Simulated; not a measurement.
# RbPt (built on the sites of a database entry of LiPt): following an unstable mode, part 2 of 2

Which phase does RbPt (built on the sites of a database entry of LiPt) fall into along its unstable mode, and how much energy does it gain?

DFT PBEsol, scalar-relativistic, plane waves, PAW.

So far, highest frequency on the path or at a solved wavevector (cm⁻¹): step 2 (the dispersion) 208. Also lowest frequency on the path (cm⁻¹): step 2 -67.4.

The structure was built from a prototype and need not be the compound's stable phase.

## (5) Energy along the mode, all amplitudes (two of the runs are shown above)

An imaginary frequency means negative curvature, so the energy should fall and then rise again as anharmonic terms take over.

This step gave:

```
depth at the lowest point sampled  : 5.855 meV/atom
largest atomic shift at that point : 0.22 Å
```

The energy from the parent by largest atomic shift:

```
largest atomic shift (Å)  energy from the parent (meV/atom)
                   0.000                                  0
                   0.040                             -0.334
                   0.080                              -1.28
                   0.140                              -3.42
                   0.220                              -5.86
                   0.320                              -2.21
                   0.450                               36.7
```

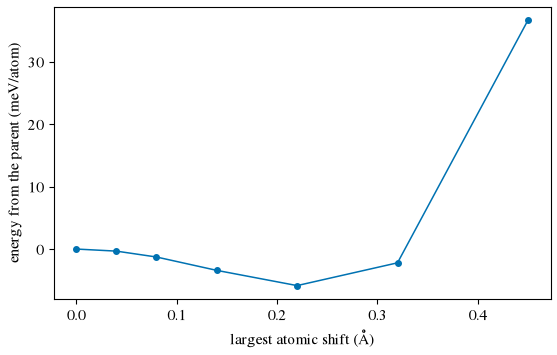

Energy from the parent, plotted against largest atomic shift.

Displacement at unit largest shift by atom:

```
atom  x (Å)  y (Å)  z (Å)  size
 Rb1   0.00   0.00   0.75  0.75
 Rb2   0.00   0.00  -0.75  0.75
 Rb3   0.00   0.00  -0.08  0.08
 Rb4   0.00   0.00   0.08  0.08
 Rb5   0.00   0.00  -0.67  0.67
 Rb6   0.00   0.00   0.67  0.67
 Pt7   0.00  -0.56   0.00  0.56
 Pt8   0.00   0.56   0.00  0.56
 Pt9   0.00  -0.44   0.00  0.44
Pt10   0.00   0.44   0.00  0.44
Pt11   0.00   1.00   0.00  1.00
Pt12   0.00  -1.00   0.00  1.00
```

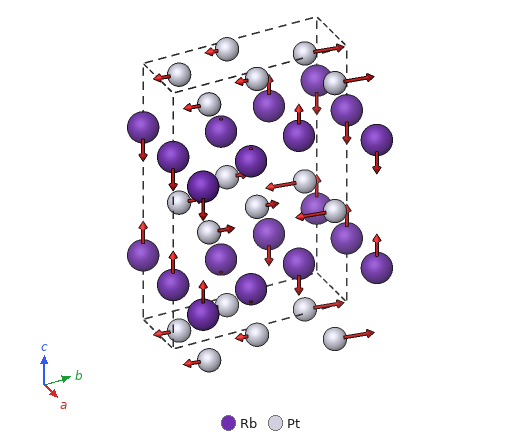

Displacement at unit largest shift as arrows, the longest 1 Å. 2×1×1 cells are drawn. Some periodic images of atoms are drawn too.

The lowest of the steps tried is at 0.22 Å, 5.86 meV/atom below the parent; the bottom of the well need not coincide with a step.

## (6) Relaxation from the frozen mode

Starting from the lowest point found, all atoms and the cell are let go, so that strain and other modes of the same symmetry can join in.

Input file input.yaml:

```yaml
crystal:
  lattice:
    - [3.0415158778, 0.0, 0.0]
    - [-1.520757939, 7.9020900486, 0.0]
    - [0.0, 0.0, 10.8522046204]
  atoms:
    - { symbol: Rb, position: [0.0, 0.0, 0.2651309206] }
    - { symbol: Rb, position: [0.0, 0.0, 0.7348690794] }
    - { symbol: Rb, position: [0.6666666667, 0.3333333333, 0.2484413934] }
    - { symbol: Rb, position: [0.6666666667, 0.3333333333, 0.7515586066] }
    - { symbol: Rb, position: [0.3333333333, 0.6666666667, 0.2364276295] }
    - { symbol: Rb, position: [0.3333333333, 0.6666666667, 0.7635723705] }
    - { symbol: Pt, position: [0.5477519494, 0.0955038989, 0.0] }
    - { symbol: Pt, position: [0.5633591617, 0.1267183234, 0.5] }
    - { symbol: Pt, position: [0.2161052386, 0.4322104773, 0.0] }
    - { symbol: Pt, position: [0.2283392058, 0.4566784116, 0.5] }
    - { symbol: Pt, position: [0.9028092567, 0.8056185134, 0.0] }
    - { symbol: Pt, position: [0.8749685211, 0.7499370421, 0.5] }
kpoints:
  mp_grid: { grid: [12, 12, 4] }
hamiltonian:
  xc: pbesol
scf:
  occupations: { method: methfessel_paxton, width: 0.2 }
output:
  forces: true
  stress: true
  eigenvalues: true
relax:
  adjacent_minimum: "off"
  f_tol: 0.002
  max_steps: 120
  cell: { stress_tol: 0.03 }
```

On the command line:

```bash
dft run input.yaml --threads 8 --pin off --max-ram 14336MiB --backend cpu --events-out ev --progress --plain --runs-dir out
```

Numbers of over 12 decimals in the logs are rounded to 6 here.

The program printed:

```text
[...]
Crystal: 12 atoms, lattice volume = 260.825 Å³
Basis set: ecut = 420 eV, 5103 PW (Γ), exchange–correlation on 48×108×150 points (8 copies of the dense FFT grid, shifted against one another)
Bands: 98, of which v1, the nominal top of the filled ones, is band 81 counted from 1 (80 counted from 0)
Symmetry: 4 space group operations
[...]
k-points: 129 of 576 (time reversal used)
[...]
SCF iter   1: F=—  HF=-93598.731166 eV  |F-HF|=—  |Δ(HF+E_count)|=         —  Δρ=5.97e-3  dr2=6.56e-2  ethr=1.77e-3  ⟨swp⟩=7.3  Hψ=51976  notcnv=0
[...]
SCF iter   9: F=-93598.723462 eV  HF=-93598.723462 eV  |F-HF|=3.50e-8  |Δ(HF+E_count)|=   6.36e-9  S|Δr|=    0.00e0  Δρ=2.20e-6  dr2=4.88e-8  ethr=6.17e-11  ⟨swp⟩=9.3  Hψ=55279  notcnv=0
SCF 1 converged in 9 iterations: F = -93598.723462 eV  dr2 = 4.88e-8
[...]
relax step   1: F+E_penalty+E_count = -93598.72346236 eV  Δ(F+E_penalty+E_count) = +0.000e0 eV  max|allowed force component| = 4.072e-1 eV/Å  Δτ_max = 0.0000 Å  P = +1.199 GPa  Ω = 260.825 Å³  (9 SCF iters, dr2 threshold 1.00e-7 eV, accepted)
Crystal: 12 atoms, lattice volume = 268.952 Å³
Basis set: ecut = 420 eV, 5215 PW (Γ), exchange–correlation on 48×108×150 points (8 copies of the dense FFT grid, shifted against one another)
[...]
iter 1 solved again at ethr=7.44e-4 eV; its pass at ethr=3.10e-3 eV (dr2=1.20e0 eV) is discarded
[...]
SCF iter   9: F=-93598.944253 eV  HF=-93598.944254 eV  |F-HF|=4.43e-7  |Δ(HF+E_count)|=   4.47e-7  S|Δr|=    0.00e0  Δρ=7.50e-6  dr2=5.66e-7  ethr=7.41e-10  ⟨swp⟩=7.3  Hψ=52703  notcnv=0
SCF 2 converged in 9 iterations: F = -93598.944253 eV  dr2 = 5.66e-7
[...]
relax step   2: F+E_penalty+E_count = -93598.94425313 eV  Δ(F+E_penalty+E_count) = -2.208e-1 eV  max|allowed force component| = 6.225e-1 eV/Å  Δτ_max = 0.1298 Å  P = -0.251 GPa  Ω = 268.952 Å³  energy of the carried Pulay correction = -9.896e-4 eV  (9 SCF iters, dr2 threshold 1.20e-6 eV, accepted)
Crystal: 12 atoms, lattice volume = 280.790 Å³
Basis set: ecut = 420 eV, 5459 PW (Γ), exchange–correlation on 48×108×150 points (8 copies of the dense FFT grid, shifted against one another)
[...]
SCF iter  10: F=-93599.288188 eV  HF=-93599.288188 eV  |F-HF|=2.36e-7  |Δ(HF+E_count)|=   3.34e-7  S|Δr|=    0.00e0  Δρ=5.80e-6  dr2=3.01e-7  ethr=7.41e-10  ⟨swp⟩=9.8  Hψ=56976  notcnv=0
SCF 3 converged in 10 iterations: F = -93599.288188 eV  dr2 = 3.01e-7
[...]
relax step   3: F+E_penalty+E_count = -93599.28818785 eV  Δ(F+E_penalty+E_count) = -3.439e-1 eV  max|allowed force component| = 1.099e0 eV/Å  Δτ_max = 0.1950 Å  P = -1.259 GPa  Ω = 280.790 Å³  energy of the carried Pulay correction = -2.378e-3 eV  (10 SCF iters, dr2 threshold 1.20e-6 eV, accepted)
[... from here on, the SCF cycles and remarks between the steps are left out ...]
relax step   4: F+E_penalty+E_count = -93599.55583188 eV  Δ(F+E_penalty+E_count) = -2.676e-1 eV  max|allowed force component| = 1.637e0 eV/Å  Δτ_max = 0.1914 Å  P = -1.106 GPa  Ω = 292.211 Å³  energy of the carried Pulay correction = -3.662e-3 eV  (10 SCF iters, dr2 threshold 1.20e-6 eV, accepted)
relax step   5: F+E_penalty+E_count = -93600.36604637 eV  Δ(F+E_penalty+E_count) = -8.102e-1 eV  max|allowed force component| = 1.761e0 eV/Å  Δτ_max = 0.2000 Å  P = +1.092 GPa  Ω = 291.813 Å³  energy of the carried Pulay correction = -3.618e-3 eV  (10 SCF iters, dr2 threshold 1.20e-6 eV, accepted)
relax step   6: F+E_penalty+E_count = -93601.00888028 eV  Δ(F+E_penalty+E_count) = -6.428e-1 eV  max|allowed force component| = 1.009e0 eV/Å  Δτ_max = 0.1880 Å  P = +1.391 GPa  Ω = 299.377 Å³  energy of the carried Pulay correction = -4.440e-3 eV  (10 SCF iters, dr2 threshold 1.20e-6 eV, accepted)
relax step   7: F+E_penalty+E_count = -93601.20051831 eV  Δ(F+E_penalty+E_count) = -1.916e-1 eV  max|allowed force component| = 8.298e-2 eV/Å  Δτ_max = 0.1389 Å  P = -0.501 GPa  Ω = 306.209 Å³  energy of the carried Pulay correction = -5.165e-3 eV  (9 SCF iters, dr2 threshold 1.20e-6 eV, accepted)
relax step   8: F+E_penalty+E_count = -93601.20872000 eV  Δ(F+E_penalty+E_count) = -8.202e-3 eV  max|allowed force component| = 9.518e-2 eV/Å  Δτ_max = 0.0670 Å  P = -0.475 GPa  Ω = 307.436 Å³  energy of the carried Pulay correction = -5.293e-3 eV  (9 SCF iters, dr2 threshold 1.20e-6 eV, accepted)
relax step   9: F+E_penalty+E_count = -93601.21854633 eV  Δ(F+E_penalty+E_count) = -9.826e-3 eV  max|allowed force component| = 2.345e-2 eV/Å  Δτ_max = 0.0432 Å  P = -0.031 GPa  Ω = 304.221 Å³  energy of the carried Pulay correction = -4.956e-3 eV  (8 SCF iters, dr2 threshold 1.20e-6 eV, accepted)
relax step  10: F+E_penalty+E_count = -93601.21880738 eV  Δ(F+E_penalty+E_count) = -2.611e-4 eV  max|allowed force component| = 5.724e-3 eV/Å  Δτ_max = 0.0082 Å  P = -0.008 GPa  Ω = 303.984 Å³  energy of the carried Pulay correction = -4.931e-3 eV  (8 SCF iters, dr2 threshold 3.44e-8 eV, accepted)
relax step  11: F+E_penalty+E_count = -93601.21884233 eV  Δ(F+E_penalty+E_count) = -3.495e-5 eV  max|allowed force component| = 8.959e-4 eV/Å  Δτ_max = 0.0022 Å  P = -0.001 GPa  Ω = 303.927 Å³  energy of the carried Pulay correction = -4.925e-3 eV  (9 SCF iters, dr2 threshold 2.05e-9 eV, accepted)
relax step  12: F+E_penalty+E_count = -93601.33909810 eV  Δ(F+E_penalty+E_count) = -1.203e-1 eV  max|allowed force component| = 8.830e-3 eV/Å  Δτ_max = 0.0000 Å  P = +0.691 GPa  Ω = 303.927 Å³  stress off target by 1.81e0 GPa  SCF on the basis re-selected at this cell (its energy is not comparable with the rows above)  (10 SCF iters)
relax step  13: F+E_penalty+E_count = -93601.38558470 eV  Δ(F+E_penalty+E_count) = -4.649e-2 eV  max|allowed force component| = 3.451e-2 eV/Å  Δτ_max = 0.0418 Å  P = +0.140 GPa  Ω = 308.905 Å³  energy of the carried Pulay correction = -7.403e-4 eV  (8 SCF iters, dr2 threshold 1.20e-6 eV, accepted)
relax step  14: F+E_penalty+E_count = -93601.39061550 eV  Δ(F+E_penalty+E_count) = -5.031e-3 eV  max|allowed force component| = 2.414e-2 eV/Å  Δτ_max = 0.0423 Å  P = +0.040 GPa  Ω = 311.060 Å³  energy of the carried Pulay correction = -1.110e-3 eV  (9 SCF iters, dr2 threshold 3.27e-7 eV, accepted)
relax step  15: F+E_penalty+E_count = -93601.39090657 eV  Δ(F+E_penalty+E_count) = -2.911e-4 eV  max|allowed force component| = 3.789e-3 eV/Å  Δτ_max = 0.0080 Å  P = -0.006 GPa  Ω = 311.086 Å³  energy of the carried Pulay correction = -1.133e-3 eV  (8 SCF iters, dr2 threshold 3.64e-8 eV, accepted)
relax step  16: F+E_penalty+E_count = -93601.39092358 eV  Δ(F+E_penalty+E_count) = -1.700e-5 eV  max|allowed force component| = 9.986e-4 eV/Å  Δτ_max = 0.0013 Å  P = -0.001 GPa  Ω = 311.101 Å³  energy of the carried Pulay correction = -1.132e-3 eV  (8 SCF iters, dr2 threshold 8.97e-10 eV, accepted)
[...]
SCF iter   1: F=—  HF=-93601.391630 eV  |F-HF|=—  |Δ(HF+E_count)|=         —  Δρ=6.63e-5  dr2=1.30e-6  ethr=3.87e-6  ⟨swp⟩=3.0  Hψ=81301  notcnv=0
eigensolver tolerance schedule: the retry pair's looser diagonalisation over-reported the residual by 4817.95 of it (diagonalisation noise at an unbounded share of the residual, at the tolerance the schedule requests for it); recorded, not acted on — ethr = c·dr2/N_el stays at c = 1.0e-1
[...]
SCF iter   2: F=—  HF=-93601.391812 eV  |F-HF|=—  |Δ(HF+E_count)|=   1.82e-4  S|Δr|=    0.00e0  Δρ=3.32e-5  dr2=3.01e-7  ethr=8.02e-10  ⟨swp⟩=3.0  Hψ=27034  notcnv=0
[...]
SCF iter   7: F=-93601.391820 eV  HF=-93601.391820 eV  |F-HF|=1.46e-11  |Δ(HF+E_count)|=  1.46e-11  S|Δr|=    0.00e0  Δρ=4.41e-8  dr2=2.11e-11  ethr=1.00e-12  ⟨swp⟩=3.6  Hψ=44725  notcnv=0
SCF 17 converged in 7 iterations: F = -93601.391820 eV  dr2 = 2.11e-11
relax step  17: F+E_penalty+E_count = -93601.39181962 eV  Δ(F+E_penalty+E_count) = -8.960e-4 eV  max|allowed force component| = 1.050e-3 eV/Å  Δτ_max = 0.0000 Å  P = -0.008 GPa  Ω = 311.101 Å³  stress off target by 1.01e-2 GPa  SCF on the basis re-selected at this cell (its energy is not comparable with the rows above)  (7 SCF iters)
[...]
SCF converged after 7 iterations
[...]
Free energy (F): -93601.391820 eV
[...]
Internal energy: -93601.420705 eV  (E = F + TS)
E sigma→0 (E₀):  -93601.399041 eV
Entropy (-TS):   0.028886 eV (2.407 meV/atom)
Fermi energy:    11.070109 eV
[...]
--- Forces (eV/Å), atoms counted from 1 ---
  atom   1  Rb     0.00000000    -0.00013718     0.00006173
  atom   2  Rb     0.00000000    -0.00013718    -0.00006173
  atom   3  Rb    -0.00000000     0.00010625    -0.00010697
  atom   4  Rb    -0.00000000     0.00010625     0.00010697
  atom   5  Rb     0.00000000    -0.00000990     0.00005186
  atom   6  Rb     0.00000000    -0.00000990    -0.00005186
  atom   7  Pt     0.00000000    -0.00002306     0.00000000
  atom   8  Pt     0.00000000    -0.00018995    -0.00000000
  atom   9  Pt     0.00000000    -0.00032036     0.00000000
  atom  10  Pt    -0.00000000     0.00105006    -0.00000000
  atom  11  Pt    -0.00000000     0.00017883    -0.00000000
  atom  12  Pt     0.00000000    -0.00061182     0.00000000
  max |Σ_I F_I| component: 2.05e-6 eV/Å
--- Stress (GPa, compression-positive) ---
       -0.007965       0.000000       0.000000
        0.000000      -0.010109      -0.000000
        0.000000      -0.000000      -0.006821
  P = ⅓ Tr σ = -0.0083 GPa (-0.083 kbar)
--- Band table (eV; the first three rows and the last of 129) ---
  k-point 0: bands = [... 77 lower, 10.2048, 10.3324, 10.3542, 10.3984, 10.5777, 10.5883, 11.6829, 11.7360, ... 13 higher]
  k-point 1: bands = [... 77 lower, 10.2007, 10.2352, 10.3166, 10.5776, 10.5879, 10.9701, 11.6829, 11.7360, ... 13 higher]
  k-point 2: bands = [... 77 lower, 10.1960, 10.2414, 10.2967, 10.5776, 10.5876, 11.6829, 11.6953, 11.7120, ... 13 higher]
  k-point 128: bands = [... 77 lower, 10.8678, 11.9077, 12.1116, 12.3344, 12.4236, 12.5776, 12.7712, 12.8161, ... 13 higher]
--- Relaxed structure (15 steps of the walk, 15 accepted, 2 SCFs on fresh bases) ---
  F+E_penalty+E_count = -93601.39181962 eV   max|allowed force component| = 1.050e-3 eV/Å   (the final SCF, on the basis selected at the relaxed cell)
  cell:  # Å, volume = 311.1011 Å³
    - [2.963569, 1.875179272606134e-11, 0]
    - [-1.481785, 9.811348, -9.980702319311746e-17]
    - [0, -1.3706832389696502e-16, 10.699361]
  atoms:
    - { symbol: Rb, position: [-0.010238, -0.020476, 0.310310] }
    - { symbol: Rb, position: [-0.010238, -0.020476, 0.689690] }
    - { symbol: Rb, position: [0.664649, 0.329299, 0.249691] }
    - { symbol: Rb, position: [0.664649, 0.329299, 0.750309] }
    - { symbol: Rb, position: [0.328600, 0.657199, 0.186525] }
    - { symbol: Rb, position: [0.328600, 0.657199, 0.813475] }
    - { symbol: Pt, position: [0.566228, 0.132455, -1.4978060518280806e-18] }
    - { symbol: Pt, position: [0.606793, 0.213586, 0.500000] }
    - { symbol: Pt, position: [0.180442, 0.360884, 2.8788781968363648e-18] }
    - { symbol: Pt, position: [0.224333, 0.448667, 0.500000] }
    - { symbol: Pt, position: [0.954522, 0.909044, -4.184760912103223e-18] }
    - { symbol: Pt, position: [0.834994, 0.669987, 0.500000] }
```

Run time: 6.2 min. Hardware: 8 threads of Intel Xeon 6975P-C (Granite Rapids), shared host; peak memory 3.3 GiB.

Step by step:

```
step  energy less that of the first step (eV)  largest force component (eV/Å)  pressure (GPa)  volume (Å³)
   1                                   0.0000                          0.4072            1.20       260.83
   2                                  -0.2208                          0.6225           -0.25       268.95
   3                                  -0.5647                          1.0987           -1.26       280.79
   4                                  -0.8324                          1.6367           -1.11       292.21
   5                                  -1.6426                          1.7614            1.09       291.81
   6                                  -2.2854                          1.0088            1.39       299.38
   7                                  -2.4771                          0.0830           -0.50       306.21
   8                                  -2.4853                          0.0952           -0.47       307.44
   9                                  -2.4951                          0.0235           -0.03       304.22
  10                                  -2.4953                          0.0057           -0.01       303.98
  11                                  -2.4954                          0.0009            0.00       303.93
 12*                                  -2.6156                          0.0088            0.69       303.93
  13                                  -2.6621                          0.0345            0.14       308.91
  14                                  -2.6672                          0.0241            0.04       311.06
  15                                  -2.6674                          0.0038           -0.01       311.09
  16                                  -2.6675                          0.0010            0.00       311.10
 17*                                  -2.6684                          0.0010           -0.01       311.10
```

Relaxation steps marked * repeat the geometry before them on a plane-wave basis chosen anew for their cell, so energy and pressure can jump there.

Forces are held to the 4 operations that the run works with; a distortion that breaks them can't arise in this run.

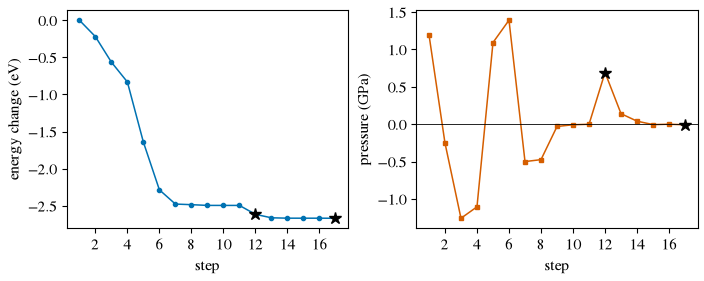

Energy and pressure along the relaxation. Stars mark steps on a basis chosen anew.

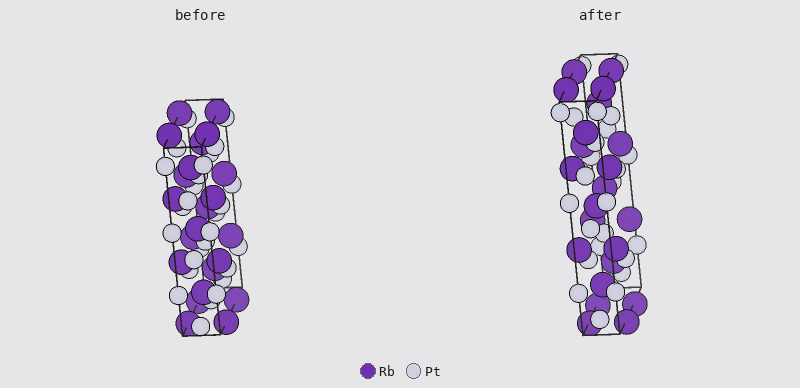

Before and after, at one scale.

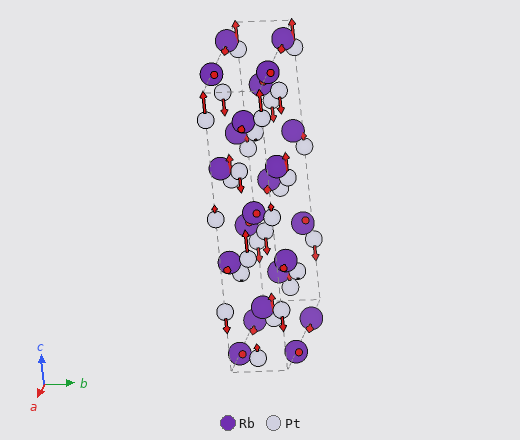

Displacements in the relaxation, exaggerated, measured against the changing cell; the longest in the cell stands for 1.01 Å. Some periodic images of atoms are drawn too.

```
     cell as run  before   after   change
           a (Å)   3.042   2.964   -2.6 %
           b (Å)   8.047   9.923  +23.3 %
           c (Å)  10.852  10.699   -1.4 %
           γ (°)  100.89   98.59   -2.3 %
volume (Å³/atom)   21.74   25.93  +19.3 %
```

The atoms that moved most (Å, as changes of fractional coordinates times the final cell):

```
atom     dx      dy      dz  length
Pt11  0.000   1.015   0.000   1.015
 Pt8  0.000   0.852   0.000   0.852
Pt12  0.000  -0.784   0.000   0.784
 Pt9  0.000  -0.700   0.000   0.700
 Rb5  0.000  -0.093  -0.534   0.542
 Rb6  0.000  -0.093   0.534   0.542
 Rb2  0.000  -0.201  -0.483   0.523
 Rb1  0.000  -0.201   0.483   0.523
```

The relaxed structure:

```xyz
12
Lattice="2.9636 0.0000 0.0000 -1.4818 9.8113 0.0000 0.0000 0.0000 10.6994" Properties=species:S:1:pos:R:3 pbc="T T T"
Rb    0.0000   -0.2009    3.3201
Rb    0.0000   -0.2009    7.3792
Rb    1.4818    3.2309    2.6715
Rb    1.4818    3.2309    8.0278
Rb    0.0000    6.4480    1.9957
Rb    0.0000    6.4480    8.7037
Pt    1.4818    1.2996    0.0000
Pt    1.4818    2.0956    5.3497
Pt    0.0000    3.5408    0.0000
Pt    0.0000    4.4020    5.3497
Pt    1.4818    8.9190    0.0000
Pt    1.4818    6.5735    5.3497
```

Numbers from this step:

| Item | Value |
| --- | --- |
| pressure | -0.008298 GPa |
| volume per atom | 25.93 Å³ |

The distorted start has space group Amm2; the relaxation ends in Amm2.

## (7) The phases reached

The phases reached along the modes that were followed are set side by side.

Energies are those of the first relaxation, on the mesh of the frozen mode; space group, volume and gap are those of the last relaxation. Phases, by row:

```
                    mode frozen in  space group  energy from parent (meV/atom)  volume (Å³/atom)  gap on mesh (eV)  lowest zone-centre optical mode (cm⁻¹)  largest shift (Å)
                            parent        P-6m2                              0             21.73                 0                                       –                  –
q = (0.333, 0.333, -0.5), 67i cm⁻¹        P-62m                         -259.1             24.03                 0                                       –               1.04
    q = (0, 0.333, -0.5), 45i cm⁻¹         Amm2                           -229             25.93                 0                                       –              1.288
```

## (8) Summary of results

* unstable mode of the parent: q = (0, 0.333, -0.5), 45i cm⁻¹
* depth at the lowest point sampled: 5.86 meV/atom
* largest atomic shift at that point: 0.22 Å
* space group reached (within 0.01 Å): Amm2
* energy gained over the parent (first relaxation, on the mesh of the frozen mode): 229 meV/atom
* volume per atom, phase reached: 25.9 Å³

In words: Along this mode the structure falls into Amm2, 229 meV/atom below the parent. At the parent's cell the well is 5.855 meV/atom deep on the steps tried, with its lowest point at a shift of 0.22 Å. Relaxing atoms and cell changes the gain by +223.12 meV/atom against the lowest step (energies at zero smearing). Most of the total comes from this relaxation. The modes of the phase reached were not computed on this path. Of the 2 patterns followed to their end from this parent, this one ends 30.2 meV/atom above the lowest, P-62m. Each path keeps the symmetry of its pattern, so a lower phase may lie along a pattern not tried. With no gap, or one that is small against the smearing, the frequencies hang on the k mesh and the smearing, most of all near Kohn anomalies. The phonon runs are without spin polarisation, although the cell has an odd electron count. The volume moved by more than a tenth on the k mesh of the start, so the energy gain is rough. Spin-orbit coupling is left out, which can matter for the heavy elements here. A phonon run warned that its eigensolver left some bands unconverged in a pass. The starting cell was built on a prototype and not taken from a measurement, so the phase need not exist.

[Logs are printed without paths, hosts, clocks, repeated set-up lines and the standing remarks that a program may print on its own settings, such as how far it seeks lower states.]

[Hosts, paths, dates, database ids (printed as entryN), source tags and the programs' standing remarks are cut or masked in the printed files.]
